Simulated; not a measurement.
# Na2Y: a trial structure relaxed, part 2 of 3

Where does Na2Y go from the start given, MoSi2 (C11b) type (I4/mmm, No. 139)?

DFT PBE, scalar-relativistic, plane waves, PAW. The steps go on from the part before.

## Step 3: Rough relaxation on the coarse mesh

Input file input.yaml:

```yaml
crystal:
  lattice:
    - [-1.8850232728, 1.8850232728, 4.624197716]
    - [1.8850232728, -1.8850232728, 4.624197716]
    - [1.8850232728, 1.8850232728, -4.624197716]
  atoms:
    - { symbol: Na, position: [0.665, 0.665, 0.0] }
    - { symbol: Na, position: [0.335, 0.335, 0.0] }
    - { symbol: "Y", position: [0.0, 0.0, 0.0] }
basis:
  ecutwfc: 420
kpoints:
  mp_grid: { grid: [6, 6, 6] }
hamiltonian:
  xc: pbe
scf:
  occupations: { method: gaussian, width: 0.1 }
  lower_state_search: "off"
output:
  forces: true
  stress: true
  eigenvalues: true
relax:
  adjacent_minimum: "off"
  f_tol: 0.04
  max_steps: 70
  cell: { stress_tol: 0.4 }
```

Started as:

```sh
$ dft run input.yaml --threads 1 --pin off --max-ram 2560MiB --backend cpu --events-out ev --progress --plain --runs-dir out
```

Output:

```text
Warning: RAYON_NUM_THREADS=1 ignored (pool sized by the plan → 1); use --threads N
basis.fft_grid_basis auto: the FFT boxes are laid along the combinations [[1, 0, 1], [0, 1, 1], [0, 0, 1]] of the cell's own vectors, 3.770, 3.770 and 5.338 Å long. The dense box has 27×27×36 points. Along the cell's own vectors, as sized, it would have 36×36×36, 1.78 times as many. Of the 16 symmetry operations that the crystal satisfies within crystal.symmetry.tolerance (time reversal apart; of a slab, those that keep its plane) the dense box along the cell's own vectors carries 16, and the one as laid loses 12 of those. basis.fft_grid_basis: typed keeps the cell's own vectors: state it where this run's energies or levels are differenced outside the engine with another run's, or held beside a run that keeps those vectors.
Engine: dft, aarch64-unknown-linux-gnu
Pseudopotentials: kind: paw
Pseudopotential: Na, paw, valence charge 9, recommended cutoff 420 eV (normal), Na.paw
Pseudopotential: Y, paw, valence charge 11, recommended cutoff 420 eV (normal), Y.paw
Functional definition: PBE
  parameter kappa = 0.804
  parameter beta = 0.06672455060314922
  exchange = pbe_x(kappa = kappa, mu = beta*pi^2/3)
  correlation = pbe_c(beta = beta)
Crystal: 3 atoms, lattice volume = 65.725 Å³
Basis set: ecut = 420 eV, 1267 PW (Γ), FFT grids on a1+a3, a2+a3, a3, exchange–correlation on 54×54×72 points (8 copies of the dense FFT grid, shifted against one another)
Bands: 19, of which v1, the nominal top of the filled ones, is band 15 counted from 1 (14 counted from 0)
Symmetry: 16 space group operations
Space group: I4/mmm (ITA 139), of the structure as read, at distance tolerance 4.0e-5 Å
k-points: 30 of 216
Non-local potential: Na, projectors of the file, l = 0: 3, l = 1: 2, l = 2: 1
Non-local potential: Y, projectors of the file, l = 0: 3, l = 1: 2, l = 2: 2, l = 3: 1
PAW form: soft (Blöchl's): semilocal exchange-correlation on the pseudo side does not see the compensation charge
PAW one-centre angular grid: Na, 110 points (default); XC on 64 Gauss nodes
PAW one-centre angular grid: Y, 590 points (default); XC on 64 Gauss nodes
Initial density: superposition of atomic densities (neutral atoms: chi_scale 0, normalization atom), corrected by the library's trained network
Initial wavefunctions: pseudopotential atomic-orbital guess
Functional: x = pbe(κ = 0.804, μ = 0.2195149727645171), c = pbe(β = 0.06672455060314922)
SCF iter   1: F=—  HF=-6819.010578 eV  |F-HF|=—  |Δ(HF+E_count)|=         —  Δρ=3.17e-3  dr2=1.87e-2  ethr=1.77e-3  ⟨swp⟩=5.1  Hψ=2283  notcnv=0
preconditioner: auto → Kerker (q_TF=auto, 2.381 Å⁻¹)  [metal: Δε(μ)=0.019 eV  Ē_g=3.041 eV  σ=0.100 eV  W_gap=0.11  n_scr=14 (ndim 8)  ℏωp=10.2 eV  f_vac=0.000  D(μ)=4.43/eV (n_scr^D=36)]
SCF iter   2: F=—  HF=-6819.007216 eV  |F-HF|=—  |Δ(HF+E_count)|=   3.36e-3  Δρ=1.87e-3  dr2=7.38e-3  ethr=6.44e-5  ⟨swp⟩=1.1  Hψ=813  notcnv=0
SCF iter   3: F=—  HF=-6819.005719 eV  |F-HF|=—  |Δ(HF+E_count)|=   1.50e-3  Δρ=4.42e-4  dr2=1.81e-4  ethr=2.54e-5  ⟨swp⟩=2.0  Hψ=648  notcnv=0
SCF iter   4: F=—  HF=-6819.005687 eV  |F-HF|=—  |Δ(HF+E_count)|=   3.14e-5  Δρ=1.30e-4  dr2=1.47e-5  ethr=6.26e-7  ⟨swp⟩=2.2  Hψ=754  notcnv=0
SCF iter   5: F=—  HF=-6819.005694 eV  |F-HF|=—  |Δ(HF+E_count)|=   6.47e-6  Δρ=4.68e-5  dr2=1.26e-6  ethr=5.08e-8  ⟨swp⟩=2.8  Hψ=940  notcnv=0
SCF iter   6: F=-6819.005694 eV  HF=-6819.005694 eV  |F-HF|=5.18e-8  |Δ(HF+E_count)|=   2.09e-7  Δρ=1.53e-5  dr2=9.09e-8  ethr=3.45e-10  ⟨swp⟩=3.2  Hψ=2486  notcnv=0
SCF 1 converged in 6 iterations: F = -6819.005694 eV  dr2 = 9.09e-8
relax step   1: F+E_penalty+E_count = -6819.00569402 eV  Δ(F+E_penalty+E_count) = +0.000e0 eV  max|allowed force component| = 4.809e-1 eV/Å  Δτ_max = 0.0000 Å  P = +15.443 GPa  Ω = 65.725 Å³  (6 SCF iters, dr2 threshold 1.00e-7 eV, accepted)
Crystal: 3 atoms, lattice volume = 73.849 Å³
Basis set: ecut = 420 eV, 1477 PW (Γ), FFT grids on a1+a3, a2+a3, a3, exchange–correlation on 54×54×72 points (8 copies of the dense FFT grid, shifted against one another)
Initial density: handed on by an earlier stage of this run
Initial wavefunctions: those handed on with the density
iter 1 solved again at ethr=2.30e-4 eV; its pass at ethr=3.10e-3 eV (dr2=6.68e-2 eV) is discarded
SCF iter   1: F=—  HF=-6819.681574 eV  |F-HF|=—  |Δ(HF+E_count)|=         —  Δρ=5.60e-3  dr2=6.62e-2  ethr=2.30e-4  ⟨swp⟩=1.0  Hψ=3041  notcnv=0
preconditioner: auto → Kerker (q_TF=auto, 2.335 Å⁻¹)  [metal: Δε(μ)=0.045 eV  Ē_g=2.871 eV  σ=0.100 eV  W_gap=0.25  n_scr=14 (ndim 8)  ℏωp=9.7 eV  f_vac=0.000  D(μ)=4.47/eV (n_scr^D=36)]
SCF iter   2: F=—  HF=-6819.671462 eV  |F-HF|=—  |Δ(HF+E_count)|=   1.01e-2  Δρ=3.36e-3  dr2=2.59e-2  ethr=2.28e-4  ⟨swp⟩=1.1  Hψ=572  notcnv=0
SCF iter   3: F=—  HF=-6819.664896 eV  |F-HF|=—  |Δ(HF+E_count)|=   6.57e-3  Δρ=7.53e-4  dr2=5.58e-4  ethr=8.94e-5  ⟨swp⟩=2.0  Hψ=648  notcnv=0
SCF iter   4: F=—  HF=-6819.664776 eV  |F-HF|=—  |Δ(HF+E_count)|=   1.20e-4  Δρ=3.76e-4  dr2=8.39e-5  ethr=1.92e-6  ⟨swp⟩=2.1  Hψ=920  notcnv=0
SCF iter   5: F=—  HF=-6819.664753 eV  |F-HF|=—  |Δ(HF+E_count)|=   2.32e-5  Δρ=6.53e-5  dr2=3.10e-6  ethr=2.89e-7  ⟨swp⟩=2.0  Hψ=1009  notcnv=0
SCF iter   6: F=-6819.664754 eV  HF=-6819.664754 eV  |F-HF|=1.29e-8  |Δ(HF+E_count)|=   6.03e-7  Δρ=1.36e-5  dr2=1.94e-7  ethr=1.03e-9  ⟨swp⟩=5.6  Hψ=2451  notcnv=0
SCF 2 converged in 6 iterations: F = -6819.664754 eV  dr2 = 1.94e-7
relax step   2: F+E_penalty+E_count = -6819.66475356 eV  Δ(F+E_penalty+E_count) = -6.591e-1 eV  max|allowed force component| = 2.183e-1 eV/Å  Δτ_max = 0.0400 Å  P = +9.099 GPa  Ω = 73.849 Å³  energy of the carried Pulay correction = -3.114e-4 eV  (6 SCF iters, dr2 threshold 3.00e-7 eV, accepted)
Crystal: 3 atoms, lattice volume = 80.658 Å³
Basis set: ecut = 420 eV, 1589 PW (Γ), FFT grids on a1+a3, a2+a3, a3, exchange–correlation on 54×54×72 points (8 copies of the dense FFT grid, shifted against one another)
iter 1 solved again at ethr=7.56e-5 eV; its pass at ethr=3.10e-3 eV (dr2=2.19e-2 eV) is discarded
SCF iter   1: F=—  HF=-6820.022220 eV  |F-HF|=—  |Δ(HF+E_count)|=         —  Δρ=3.02e-3  dr2=2.15e-2  ethr=7.56e-5  ⟨swp⟩=1.0  Hψ=3071  notcnv=0
preconditioner: auto → Kerker (q_TF=auto, 2.301 Å⁻¹)  [metal: Δε(μ)=0.040 eV  Ē_g=2.700 eV  σ=0.100 eV  W_gap=0.22  n_scr=14 (ndim 8)  ℏωp=9.2 eV  f_vac=0.000  D(μ)=3.96/eV (n_scr^D=32)]
SCF iter   2: F=—  HF=-6820.019252 eV  |F-HF|=—  |Δ(HF+E_count)|=   2.97e-3  Δρ=1.83e-3  dr2=8.31e-3  ethr=7.40e-5  ⟨swp⟩=1.2  Hψ=575  notcnv=0
SCF iter   3: F=—  HF=-6820.017364 eV  |F-HF|=—  |Δ(HF+E_count)|=   1.89e-3  Δρ=4.08e-4  dr2=1.89e-4  ethr=2.86e-5  ⟨swp⟩=2.0  Hψ=647  notcnv=0
SCF iter   4: F=—  HF=-6820.017328 eV  |F-HF|=—  |Δ(HF+E_count)|=   3.52e-5  Δρ=2.02e-4  dr2=2.48e-5  ethr=6.52e-7  ⟨swp⟩=2.0  Hψ=903  notcnv=0
SCF iter   5: F=—  HF=-6820.017326 eV  |F-HF|=—  |Δ(HF+E_count)|=   2.66e-6  Δρ=3.91e-5  dr2=1.62e-6  ethr=8.56e-8  ⟨swp⟩=2.1  Hψ=1008  notcnv=0
SCF iter   6: F=-6820.017326 eV  HF=-6820.017326 eV  |F-HF|=3.74e-9  |Δ(HF+E_count)|=   1.86e-7  Δρ=8.35e-6  dr2=6.64e-8  ethr=1.03e-9  ⟨swp⟩=5.0  Hψ=2256  notcnv=0
SCF 3 converged in 6 iterations: F = -6820.017326 eV  dr2 = 6.64e-8
relax step   3: F+E_penalty+E_count = -6820.01732594 eV  Δ(F+E_penalty+E_count) = -3.526e-1 eV  max|allowed force component| = 1.255e-1 eV/Å  Δτ_max = 0.0220 Å  P = +5.472 GPa  Ω = 80.658 Å³  energy of the carried Pulay correction = -5.459e-4 eV  (6 SCF iters, dr2 threshold 3.00e-7 eV, accepted)
[... from here on, the SCF cycles and remarks between the steps are left out ...]
relax step   4: F+E_penalty+E_count = -6820.22469243 eV  Δ(F+E_penalty+E_count) = -2.074e-1 eV  max|allowed force component| = 6.836e-2 eV/Å  Δτ_max = 0.0202 Å  P = +2.932 GPa  Ω = 86.896 Å³  energy of the carried Pulay correction = -7.427e-4 eV  (6 SCF iters, dr2 threshold 3.00e-7 eV, accepted)
relax step   5: F+E_penalty+E_count = -6820.33028910 eV  Δ(F+E_penalty+E_count) = -1.056e-1 eV  max|allowed force component| = 3.357e-2 eV/Å  Δτ_max = 0.0181 Å  P = +1.103 GPa  Ω = 92.124 Å³  energy of the carried Pulay correction = -8.959e-4 eV  (6 SCF iters, dr2 threshold 3.00e-7 eV, accepted)
relax step   6: F+E_penalty+E_count = -6820.36857961 eV  Δ(F+E_penalty+E_count) = -3.829e-2 eV  max|allowed force component| = 1.369e-2 eV/Å  Δτ_max = 0.0160 Å  P = -0.187 GPa  Ω = 95.600 Å³  energy of the carried Pulay correction = -9.924e-4 eV  (6 SCF iters, dr2 threshold 3.00e-7 eV, accepted)
relax step   7: F+E_penalty+E_count = -6820.37408424 eV  Δ(F+E_penalty+E_count) = -5.505e-3 eV  max|allowed force component| = 1.662e-2 eV/Å  Δτ_max = 0.0061 Å  P = +0.015 GPa  Ω = 94.390 Å³  energy of the carried Pulay correction = -9.593e-4 eV  (5 SCF iters, dr2 threshold 3.00e-7 eV, accepted)
relax step   8: F+E_penalty+E_count = -6820.43580929 eV  Δ(F+E_penalty+E_count) = -6.173e-2 eV  max|allowed force component| = 1.670e-2 eV/Å  Δτ_max = 0.0000 Å  P = +0.981 GPa  Ω = 94.390 Å³  stress off target by 2.47e0 GPa  SCF on the basis re-selected at this cell (its energy is not comparable with the rows above)  (7 SCF iters)
relax step   9: F+E_penalty+E_count = -6820.48007377 eV  Δ(F+E_penalty+E_count) = -4.426e-2 eV  max|allowed force component| = 2.321e-2 eV/Å  Δτ_max = 0.0189 Å  P = +0.564 GPa  Ω = 96.055 Å³  energy of the carried Pulay correction = -3.441e-5 eV  (5 SCF iters, dr2 threshold 3.00e-7 eV, accepted)
relax step  10: F+E_penalty+E_count = -6820.51022709 eV  Δ(F+E_penalty+E_count) = -3.015e-2 eV  max|allowed force component| = 1.485e-2 eV/Å  Δτ_max = 0.0162 Å  P = +0.366 GPa  Ω = 97.309 Å³  energy of the carried Pulay correction = -6.843e-5 eV  (6 SCF iters, dr2 threshold 3.00e-7 eV, accepted)
relax step  11: F+E_penalty+E_count = -6820.54237466 eV  Δ(F+E_penalty+E_count) = -3.215e-2 eV  max|allowed force component| = 7.365e-3 eV/Å  Δτ_max = 0.0002 Å  P = +0.377 GPa  Ω = 97.302 Å³  energy of the carried Pulay correction = -6.953e-5 eV  (6 SCF iters, dr2 threshold 3.00e-7 eV, accepted)
relax step  12: F+E_penalty+E_count = -6820.57411442 eV  Δ(F+E_penalty+E_count) = -3.174e-2 eV  max|allowed force component| = 3.676e-2 eV/Å  Δτ_max = 0.0022 Å  P = +0.197 GPa  Ω = 97.785 Å³  energy of the carried Pulay correction = -8.554e-5 eV  (6 SCF iters, dr2 threshold 3.00e-7 eV, accepted)
relax step  13: F+E_penalty+E_count = -6820.60924902 eV  Δ(F+E_penalty+E_count) = -3.513e-2 eV  max|allowed force component| = 3.801e-2 eV/Å  Δτ_max = 0.0129 Å  P = +0.274 GPa  Ω = 96.761 Å³  energy of the carried Pulay correction = -5.708e-5 eV  (6 SCF iters, dr2 threshold 3.00e-7 eV, accepted)
relax step  14: F+E_penalty+E_count = -6820.64163057 eV  Δ(F+E_penalty+E_count) = -3.238e-2 eV  max|allowed force component| = 8.218e-2 eV/Å  Δτ_max = 0.0499 Å  P = +0.247 GPa  Ω = 96.691 Å³  energy of the carried Pulay correction = -5.654e-5 eV  (7 SCF iters, dr2 threshold 3.00e-7 eV, accepted)
relax step  15: F+E_penalty+E_count = -6820.67113494 eV  Δ(F+E_penalty+E_count) = -2.950e-2 eV  max|allowed force component| = 5.754e-2 eV/Å  Δτ_max = 0.0056 Å  P = +0.418 GPa  Ω = 94.473 Å³  energy of the carried Pulay correction = -1.041e-5 eV  (6 SCF iters, dr2 threshold 3.00e-7 eV, accepted)
relax step  16: F+E_penalty+E_count = -6820.67241622 eV  Δ(F+E_penalty+E_count) = -1.281e-3 eV  max|allowed force component| = 2.994e-3 eV/Å  Δτ_max = 0.0018 Å  P = -0.445 GPa  Ω = 96.490 Å³  energy of the carried Pulay correction = -5.407e-5 eV  (5 SCF iters, dr2 threshold 3.00e-7 eV, accepted)
relax step  17: F+E_penalty+E_count = -6820.67603250 eV  Δ(F+E_penalty+E_count) = -3.616e-3 eV  max|allowed force component| = 2.131e-2 eV/Å  Δτ_max = 0.0141 Å  P = +0.062 GPa  Ω = 94.929 Å³  energy of the carried Pulay correction = -1.928e-5 eV  (4 SCF iters, dr2 threshold 3.00e-7 eV, accepted)
relax step  18: F+E_penalty+E_count = -6820.73923882 eV  Δ(F+E_penalty+E_count) = -6.321e-2 eV  max|allowed force component| = 2.224e-2 eV/Å  Δτ_max = 0.0000 Å  P = +0.901 GPa  Ω = 94.929 Å³  stress off target by 2.35e0 GPa  SCF on the basis re-selected at this cell (its energy is not comparable with the rows above)  (7 SCF iters)
relax step  19: F+E_penalty+E_count = -6820.77816248 eV  Δ(F+E_penalty+E_count) = -3.892e-2 eV  max|allowed force component| = 1.186e-2 eV/Å  Δτ_max = 0.0194 Å  P = +0.679 GPa  Ω = 96.560 Å³  energy of the carried Pulay correction = -3.727e-5 eV  (6 SCF iters, dr2 threshold 3.00e-7 eV, accepted)
relax step  20: F+E_penalty+E_count = -6820.80862392 eV  Δ(F+E_penalty+E_count) = -3.046e-2 eV  max|allowed force component| = 5.006e-3 eV/Å  Δτ_max = 0.0174 Å  P = +0.473 GPa  Ω = 98.245 Å³  energy of the carried Pulay correction = -8.809e-5 eV  (5 SCF iters, dr2 threshold 3.00e-7 eV, accepted)
relax step  21: F+E_penalty+E_count = -6820.83170760 eV  Δ(F+E_penalty+E_count) = -2.308e-2 eV  max|allowed force component| = 7.537e-3 eV/Å  Δτ_max = 0.0134 Å  P = +0.365 GPa  Ω = 99.485 Å³  energy of the carried Pulay correction = -1.374e-4 eV  (5 SCF iters, dr2 threshold 3.00e-7 eV, accepted)
relax step  22: F+E_penalty+E_count = -6820.84720068 eV  Δ(F+E_penalty+E_count) = -1.549e-2 eV  max|allowed force component| = 2.396e-3 eV/Å  Δτ_max = 0.0170 Å  P = +0.134 GPa  Ω = 101.509 Å³  energy of the carried Pulay correction = -2.272e-4 eV  (5 SCF iters, dr2 threshold 3.00e-7 eV, accepted)
relax step  23: F+E_penalty+E_count = -6820.85300383 eV  Δ(F+E_penalty+E_count) = -5.803e-3 eV  max|allowed force component| = 1.372e-3 eV/Å  Δτ_max = 0.0151 Å  P = +0.090 GPa  Ω = 102.486 Å³  energy of the carried Pulay correction = -2.726e-4 eV  (6 SCF iters, dr2 threshold 3.00e-7 eV, accepted)
Basis set: ecut = 420 eV, 1981 PW (Γ), FFT grids on a1+a3, a2+a3, a3, exchange–correlation on 48×48×128 points (8 copies of the dense FFT grid, shifted against one another)
iter 1 solved again at ethr=8.77e-8 eV; its pass at ethr=3.10e-3 eV (dr2=2.54e-5 eV) is discarded
SCF iter   1: F=—  HF=-6820.853952 eV  |F-HF|=—  |Δ(HF+E_count)|=         —  Δρ=5.11e-4  dr2=1.72e-5  ethr=8.77e-8  ⟨swp⟩=3.5  Hψ=4001  notcnv=0
preconditioner: auto → Kerker (q_TF=auto, 2.211 Å⁻¹)  [metal: Δε(μ)=0.062 eV  Ē_g=2.755 eV  σ=0.100 eV  W_gap=0.34  n_scr=22 (ndim 8)  ℏωp=8.2 eV  f_vac=0.000  D(μ)=2.78/eV (n_scr^D=22)]
SCF iter   2: F=—  HF=-6820.855907 eV  |F-HF|=—  |Δ(HF+E_count)|=   1.95e-3  Δρ=2.56e-4  dr2=3.56e-6  ethr=5.95e-8  ⟨swp⟩=2.0  Hψ=1001  notcnv=0
SCF iter   3: F=—  HF=-6820.856434 eV  |F-HF|=—  |Δ(HF+E_count)|=   5.27e-4  Δρ=6.86e-5  dr2=5.12e-7  ethr=1.23e-8  ⟨swp⟩=2.0  Hψ=1009  notcnv=0
SCF iter   4: F=—  HF=-6820.856469 eV  |F-HF|=—  |Δ(HF+E_count)|=   3.50e-5  Δρ=4.36e-6  dr2=4.64e-8  ethr=1.76e-9  ⟨swp⟩=2.0  Hψ=1009  notcnv=0
SCF iter   5: F=—  HF=-6820.856469 eV  |F-HF|=—  |Δ(HF+E_count)|=   1.97e-8  Δρ=1.89e-6  dr2=1.66e-8  ethr=1.60e-10  ⟨swp⟩=1.7  Hψ=591  notcnv=0
SCF iter   6: F=—  HF=-6820.856469 eV  |F-HF|=—  |Δ(HF+E_count)|=   1.50e-9  Δρ=6.78e-7  dr2=4.59e-9  ethr=5.71e-11  ⟨swp⟩=2.0  Hψ=903  notcnv=0
SCF iter   7: F=-6820.856469 eV  HF=-6820.856469 eV  |F-HF|=2.70e-10  |Δ(HF+E_count)|=  2.49e-10  Δρ=2.17e-7  dr2=3.27e-10  ethr=6.62e-12  ⟨swp⟩=3.0  Hψ=1574  notcnv=0
SCF 24 converged in 7 iterations: F = -6820.856469 eV  dr2 = 3.27e-10
relax step  24: F+E_penalty+E_count = -6820.85646860 eV  Δ(F+E_penalty+E_count) = -3.465e-3 eV  max|allowed force component| = 1.468e-3 eV/Å  Δτ_max = 0.0000 Å  P = +0.159 GPa  Ω = 102.486 Å³  stress off target by 2.65e-1 GPa  SCF on the basis re-selected at this cell (its energy is not comparable with the rows above)  (7 SCF iters)
basis re-selected at this cell: Δ(F+E_penalty+E_count) = -3.465e-3 eV, ΔP = +0.070 GPa vs the last step (what re-selecting the basis moved, of the pressure what is left beyond the Pulay correction that the steps carried, after the strain that the cell walked since its last selection, with what the two solves' SCF thresholds leave and, on support functions, any second-order correction that the steps lacked; it is no measure of the basis error at this ecutwfc). The dense FFT grid was sized anew with the basis: this SCF ran on 24×24×64 points, the steps before it on 24×24×54, so part of this shift can come from that change (see relax.cell in the input reference). This SCF's stress stands 2.65e-1 GPa from its target on what of the cell is left free (relax.cell.stress_tol is 4.00e-1 GPa) and its largest allowed force component is 1.47e-3 eV/Å (relax.f_tol is 4.00e-2 eV/Å): within both
SCF converged after 7 iterations
Free energy (F): -6820.856469 eV
Harris-Foulkes:  -6820.856469 eV  (|F-HF|=2.70e-10)
Internal energy: -6820.842603 eV  (E = F + TS)
E sigma→0 (E₀):  -6820.849536 eV
Entropy (-TS):   -0.013866 eV (-4.622 meV/atom)
Fermi energy:    4.348726 eV
--- Per-component energies (eV) ---
  E_band       = -610.254934
  E_kinetic    = 543.725003
  E_local      = -3500.276867  (includes V_loc(G=0)·N_el)
  E_nonlocal   = 280.673864
  E_hartree    = 1247.437033
  E_xc         = -249.076996
  E_vxc        = -296.318492  (∫ρ·V_xc dr)
  E_paw        = -3351.621280  (= ΣΔE_a)
  E_vpaw       = -132.932577  (= ΣTr[D̂ρ^β])
  E_aug_tail   = -0.000064  (compensation charges beyond the density's cutoff)
  E_ewald      = -1791.703295
  E_smearing   = -0.013866  (= −TS)
  E_closure    = 0.000000  (closes the sum)
  Σ components = -6820.856469   (vs F -6820.856469, Δ=0.00e0)
--- Forces (eV/Å), atoms counted from 1 ---
  atom   1  Na     0.00000000     0.00000000     0.00146827
  atom   2  Na     0.00000000     0.00000000    -0.00146827
  atom   3  Y     -0.00000000     0.00000000     0.00000000
  max |Σ_I F_I| component: 6.51e-19 eV/Å
--- Stress (GPa, compression-positive) ---
        0.106445       0.000000       0.000000
        0.000000       0.106445       0.000000
        0.000000       0.000000       0.265340
  P = ⅓ Tr σ = 0.1594 GPa (1.594 kbar)
--- Band table (eV; the first three rows and the last of 30) ---
  k-point 0: bands = ["-48.1806", "-48.1798", "-39.0213", "-20.1012", "-20.0939", "-20.0939", "-20.0904", "-20.0904", "-20.0869", "-19.0506", "-18.7484", "-18.7484", "0.3863", "2.3620", "2.8880", "4.1160", "5.1521", "7.4456", "7.4456"]
  k-point 1: bands = ["-48.1795", "-48.1789", "-39.0043", "-20.1044", "-20.1039", "-20.1037", "-20.0998", "-20.0954", "-20.0847", "-19.0281", "-18.8490", "-18.8414", "1.2299", "3.1714", "3.2819", "4.7299", "5.5803", "6.5363", "6.8962"]
  k-point 2: bands = ["-48.1773", "-48.1771", "-38.9703", "-20.1243", "-20.1240", "-20.1207", "-20.1186", "-20.0880", "-20.0835", "-19.0296", "-19.0223", "-18.9839", "3.1424", "4.1765", "4.4278", "5.2572", "6.2827", "6.2929", "6.7746"]
  k-point 29: bands = ["-48.1806", "-48.1798", "-39.0213", "-20.1030", "-20.0940", "-20.0940", "-20.0903", "-20.0903", "-20.0850", "-19.0507", "-18.7484", "-18.7484", "0.6149", "1.4938", "3.8035", "4.1157", "5.1131", "7.4469", "7.4469"]
--- Relaxed structure (21 steps of the walk, 21 accepted, 3 SCFs on fresh bases) ---
  F+E_penalty+E_count = -6820.85646860 eV   max|allowed force component| = 1.468e-3 eV/Å   (the final SCF, on the basis selected at the relaxed cell)
  cell:  # Å, volume = 102.4864 Å³
    - [-1.7219066074048242, 1.7219066074048242, 8.641455625225717]
    - [1.7219066074048242, -1.7219066074048242, 8.641455625225717]
    - [1.7219066074048242, 1.7219066074048242, -8.641455625225717]
  atoms:
    - { symbol: Na, position: [0.663796225878307, 0.663796225878307, 3.2818426133363313e-34] }
    - { symbol: Na, position: [0.3362037741216929, 0.3362037741216929, 1.8268027003537783e-34] }
    - { symbol: Y, position: [-7.8154254285314535e-19, -7.815425428531456e-19, -3.1660421765243727e-34] }
```

Wall time 66 s (1 thread of Arm Neoverse V1, shared host); peak memory 0.37 GiB.

The steps of the relaxation:

| step | energy from step 1 (eV/cell) | largest force component (eV/Å) | pressure (GPa) | volume (Å³) |
| --- | --- | --- | --- | --- |
| 1 | 0.0000 | 0.4809 | 15.44 | 65.72 |
| 2 | -0.6591 | 0.2183 | 9.10 | 73.85 |
| 3 | -1.0116 | 0.1255 | 5.47 | 80.66 |
| 4 | -1.2190 | 0.0684 | 2.93 | 86.90 |
| 5 | -1.3246 | 0.0336 | 1.10 | 92.12 |
| 6 | -1.3629 | 0.0137 | -0.19 | 95.60 |
| 7 | -1.3684 | 0.0166 | 0.01 | 94.39 |
| 8 | -1.4301 | 0.0167 | 0.98 | 94.39 |
| 9 | -1.4744 | 0.0232 | 0.56 | 96.06 |
| 10 | -1.5045 | 0.0149 | 0.37 | 97.31 |
| 11 | -1.5367 | 0.0074 | 0.38 | 97.30 |
| 12 | -1.5684 | 0.0368 | 0.20 | 97.79 |
| 13 | -1.6036 | 0.0380 | 0.27 | 96.76 |
| 14 | -1.6359 | 0.0822 | 0.25 | 96.69 |
| 15 | -1.6654 | 0.0575 | 0.42 | 94.47 |
| 16 | -1.6667 | 0.0030 | -0.44 | 96.49 |
| 17 | -1.6703 | 0.0213 | 0.06 | 94.93 |
| 18 | -1.7335 | 0.0222 | 0.90 | 94.93 |
| 19 | -1.7725 | 0.0119 | 0.68 | 96.56 |
| 20 | -1.8029 | 0.0050 | 0.47 | 98.24 |
| 21 | -1.8260 | 0.0075 | 0.37 | 99.48 |
| 22 | -1.8415 | 0.0024 | 0.13 | 101.51 |
| 23 | -1.8473 | 0.0014 | 0.09 | 102.49 |
| 24 | -1.8508 | 0.0015 | 0.16 | 102.49 |

Step 1 is the start. Steps 8, 18, 24 each repeat the geometry before them on a plane-wave basis chosen anew, so the energy can jump there without any move.

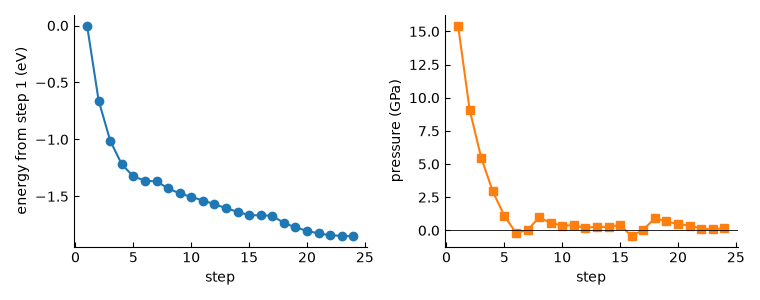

Energy and pressure along the relaxation.

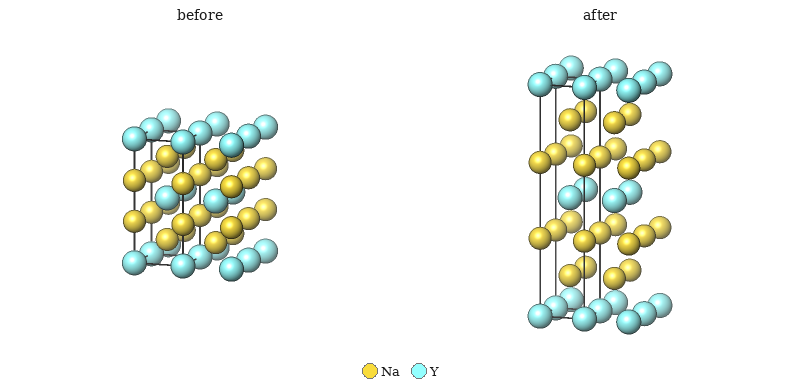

Before and after, at one scale.

Lengths and angles in the start's conventional setting:

|  | before | after | change |
| --- | --- | --- | --- |
| a (Å) | 3.770 | 3.444 | -8.7 % |
| b (Å) | 3.770 | 3.444 | -8.7 % |
| c (Å) | 9.248 | 17.283 | +86.9 % |
| volume (Å³/atom) | 21.91 | 34.16 | +55.9 % |
| shortest distance (Å) | 3.052 | 3.444 | +12.8 % |
| space group (0.01 Å) | I4/mmm | I4/mmm | same |

The run keeps the 16 symmetry operations of the start, so it could not have lowered the symmetry.

[end of part 2 of 3]
